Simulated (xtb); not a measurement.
**GFN1-xTB (ddCOSMO cs2) run of doublet [BPH3F3]−**

We compute a structure relaxation of doublet [BPH3F3]−. 

The results are computed with xtb 6.7.1.

5 further runs of the same task are left out: 1 that didn't finish, 4 set aside as unsound or not needed.

## (1) The system as given

The species is [BPH3F3]− (8 atoms), meant as a doublet with charge -1. As SMILES of the parent species, `FB(F)(F)<-P`. Geometry: relaxed at GFN2-xTB. That shape belongs to the parent species and isn't relaxed for this state. The run starts from this shape.

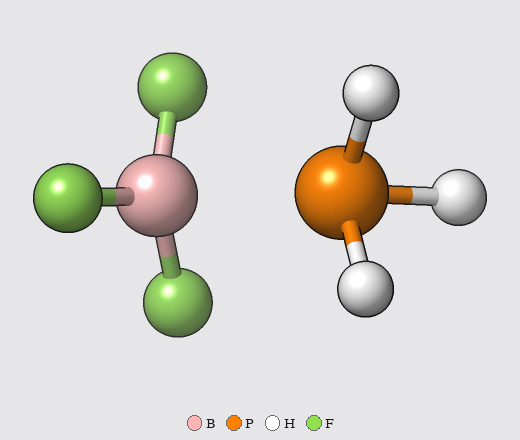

The structure, seen from a chosen angle (boron pink, phosphorus orange, hydrogen white, fluorine green).

## (2) A geometry optimisation at GFN1-xTB (ddCOSMO cs2)

.CHRG reads:

```
-1
```

.UHF reads:

```
1
```

xcontrol reads:

```
$opt
   engine=inertial
   hessian=old
$end
```

start.xyz reads:

```xyz
8

B     -0.00502000     0.01102000    -1.36334000
P      0.00436000     0.01546000     1.00160000
H      0.67870000     0.96630000     1.74512000
H      0.52023000    -1.08811000     1.65663000
H     -1.18156000     0.07409000     1.71049000
F      1.30326000    -0.02120000    -1.58753000
F     -0.63501000     1.15445000    -1.59885000
F     -0.68496000    -1.11201000    -1.56411000
```

Command:

```console
$ xtb start.xyz -o loose --gfn1 --input xcontrol --cosmo cs2 | tee run.log
```

Standard output:

```text
* xtb version 6.7.1
[...]
[WARNING] Please study the warnings concerning your input carefully
-1- prog_main_parseArguments: The use of '--gfn1' is discouraged, please use '--gfn 1' next time
########################################################################
[...]
      * Solvation model:               COSMO
        Solvent                        cs2
[...]
        Solvent mass                       7.6140E+01 g/mol
[...]
          :  # basis functions                  32          :
[...]
          :  # electrons                        33          :
[...]
          :  Hamiltonian                  GFN1-xTB          :
[...]
          :  net charge                         -1          :
          :  unpaired electrons                  1          :
[...]
   *** convergence criteria satisfied after 18 iterations ***
[...]
   *** GEOMETRY OPTIMIZATION CONVERGED AFTER 81 CYCLES ***
[...]
   *** convergence criteria satisfied after 3 iterations ***
[...]
         ::                     SUMMARY                     ::
         :::::::::::::::::::::::::::::::::::::::::::::::::::::
         :: total energy             -21.464618678914 Eh    ::
         :: total w/o Gsasa/hb       -21.449683350667 Eh    ::
         :: gradient norm              0.002019468555 Eh/a0 ::
         :: HOMO-LUMO gap              3.454750627951 eV    ::
         ::.................................................::
         :: SCC energy               -21.506146138508 Eh    ::
         :: -> electrostatic           0.190198430501 Eh    ::
         :: -> Gsolv                  -0.073624071106 Eh    ::
         ::    -> Gelec               -0.058688742860 Eh    ::
         ::    -> Gsasa               -0.014935328247 Eh    ::
         ::    -> Ghb                  0.000000000000 Eh    ::
         ::    -> Gshift               0.000000000000 Eh    ::
         :: repulsion energy           0.043538297259 Eh    ::
         :: dispersion energy         -0.002010837665 Eh    ::
         :: halogen bond corr.         0.000000000000 Eh    ::
[...]
        17        1.0000           -0.2074307              -5.6445 (HOMO)
        18                         -0.0804709              -2.1897 (LUMO)
[...]
     #   Z sym  total        # sym  WBO       # sym  WBO       # sym  WBO
 ---------------------------------------------------------------------------
     1   5 B    3.115 --     7 F    0.812     8 F    0.811     6 F    0.809
                             2 P    0.598
     2  15 P    3.503 --     5 H    0.982     4 H    0.982     3 H    0.847
                             1 B    0.598
     3   1 H    0.949 --     2 P    0.847
     4   1 H    1.004 --     2 P    0.982
     5   1 H    1.004 --     2 P    0.982
     6   9 F    0.914 --     1 B    0.809
     7   9 F    0.914 --     1 B    0.812
     8   9 F    0.917 --     1 B    0.811
 ---------------------------------------------------------------------------
[...]
          | TOTAL ENERGY              -21.464618678914 Eh   |
          | GRADIENT NORM               0.002019468555 Eh/α |
          | HOMO-LUMO GAP               3.454750627951 eV   |
           -------------------------------------------------
[...]
```

Standard error:

```text
normal termination of xtb
```

It also wrote xtbopt.xyz:

```text
8
 energy: -21.464618678914 gnorm: 0.002019468555 xtb: 6.7.1
B           -0.04089024573664       -0.00317549579182       -1.12770091787230
P            0.22281292048485        0.44922329498154        0.98827957178887
H            0.42340724727321        0.65587988440769        2.56472514001032
H            0.72483181489111       -0.84807224172723        1.17641140405210
H           -1.10256830065402        0.07089914253666        1.26413393790626
F            1.24779111737065       -0.17907971073419       -1.70538169392341
F           -0.69396435826646        1.05658440827988       -1.81570367853925
F           -0.78142019536270       -1.20225928195253       -1.34475376342259
```

Run time: 2.9 s. Hardware: 1 thread of Intel Xeon Platinum 8375C at 2.90GHz (Ice Lake), shared host.

Step by step:

```
step  energy from the first frame kept (eV)
   0                                 0.0000
   4                                -0.4942
   8                                -1.2064
  12                                -1.6952
  16                                -2.2262
  20                                -2.3164
  24                                -2.3634
  28                                -2.4095
  32                                -2.4650
  36                                -2.5629
  40                                -2.7248
  44                                -2.8019
  48                                -2.8188
  52                                -2.8368
  56                                -2.8559
  60                                -2.8850
  64                                -2.9164
  68                                -2.9287
  72                                -2.9329
  76                                -2.9394
  80                                -2.9462
  81                                -2.9476
```

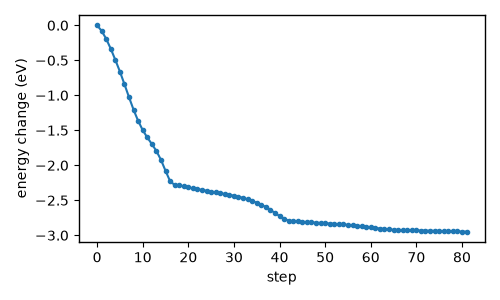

Energy along the run.

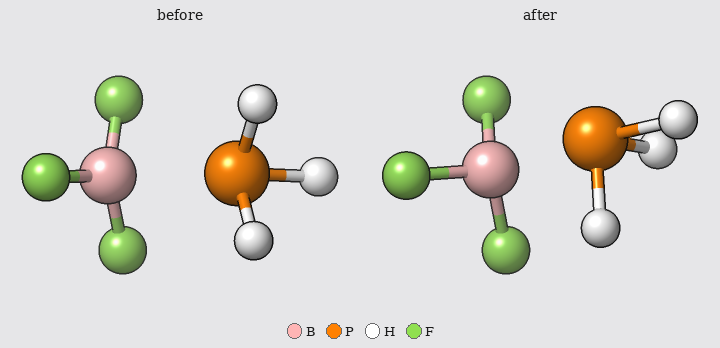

Before and after, at one scale.

After the run. Bond lengths: B1–P2 2.180 Å, B1–F6 1.423 Å, B1–F7 1.422 Å, B1–F8 1.426 Å, P2–H3 1.603 Å, P2–H4 1.404 Å, P2–H5 1.406 Å. Some angles: P2–B1–F6 108.1°, P2–B1–F7 111.7°, P2–B1–F8 112.7°, F6–B1–F7 108.2°, F6–B1–F8 107.7°, F7–B1–F8 108.3°, B1–P2–H3 175.4°, B1–P2–H4 88.9°, B1–P2–H5 91.2°, H3–P2–H4 86.7°.

## (3) What came out

Level: GFN1-xTB (ddCOSMO cs2).

```
                   quantity          value
    total energy at the end   -21.46462 Eh
HOMO energy (partly filled)       -5.64 eV
                LUMO energy       -2.19 eV
          dispersion energy   -5.28 kJ/mol
 solvent term in the energy  -193.3 kJ/mol
```

What this shows: At the final geometry: Bond lengths: B1–P2 2.180 Å, B1–F6 1.423 Å, B1–F7 1.422 Å, B1–F8 1.426 Å, P2–H3 1.603 Å, P2–H4 1.404 Å, P2–H5 1.406 Å. Some angles: P2–B1–F6 108.1°, P2–B1–F7 111.7°, P2–B1–F8 112.7°, F6–B1–F7 108.2°, F6–B1–F8 107.7°, F7–B1–F8 108.3°, B1–P2–H3 175.4°, B1–P2–H4 88.9°, B1–P2–H5 91.2°, H3–P2–H4 86.7°. The optimisation took 81 steps and changed the energy by -2.948 eV. Mulliken charges run from -0.43 on F6 to +0.55 on B1.
